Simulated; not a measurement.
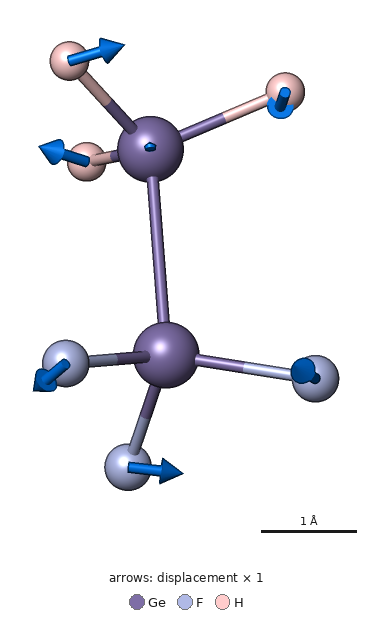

This is a relaxation of Ge₂H₃F₃. The starting structure is drawn; blue arrows show the displacements, at their true length. The two geometries are superimposed by the best rigid fit.

Style: ball-and-stick. Shown from a free direction.

The run prepares the start of a later molecular dynamics calculation, from a guessed geometry.

Method: RKS PBE/def2-SVP.

The input:
```yaml
crystal:
  periodic: [false, false, false]
  atoms:
    - { symbol: Ge, position_ang: [0.0, 0.0, 0.0] }
    - { symbol: F, position_ang: [0.0, 0.0, 1.68] }
    - { symbol: F, position_ang: [1.5842, 0.0, -0.5594] }
    - { symbol: F, position_ang: [-0.7913, 1.3709, -0.5594] }
    - { symbol: Ge, position_ang: [-1.1304, -1.9584, -0.7992] }
    - { symbol: H, position_ang: [-1.8281, -2.673, 0.3861] }
    - { symbol: H, position_ang: [-2.1918, -1.5497, -1.8522] }
    - { symbol: H, position_ang: [-0.1029, -2.92, -1.4487] }
basis:
  gaussian: { orbitals: def2-SVP }
hamiltonian:
  xc: pbe
relax:
  f_tol: 0.02
  max_steps: 40
```

Launched with:
```bash
dft run input.yaml --threads 4 --pin off --max-ram 5120MiB --backend cpu --events-out ev --progress --plain --runs-dir out
```

### Describe the change and its energy.

The energy falls by 30.5 kJ/mol in 14 accepted moves (17 points after the start). The largest force component goes from 2.4 to 0.016 eV/Å. The line search rejected the trial steps at points 6, 11, 15 of the run, counted from 0. The forces were under the threshold at step 4 (counted from 0), but the run went on from there. The largest moves after the best rigid fit, 0.65 Å, are those of H6, H7 and H8. Largest moves by element: H 0.65 Å, F 0.60 Å, Ge 0.09 Å. Near-neighbour distances that change, for instance: Ge1–F2 1.680 → 1.746 Å, Ge1–Ge5 2.398 → 2.433 Å, Ge5–H6 1.550 → 1.545 Å. Among the angles between lasting bonds that change: F2–Ge1–F3 109.4° → 105.1°, F2–Ge1–Ge5 109.5° → 113.5°, Ge1–Ge5–H8 109.5° → 107.4°. Among other motions, groups turn about Ge1–Ge5 by about 45°. Cost: 23 s on 4 threads of Arm Neoverse V2, on a shared host, peak memory 0.19 GiB.
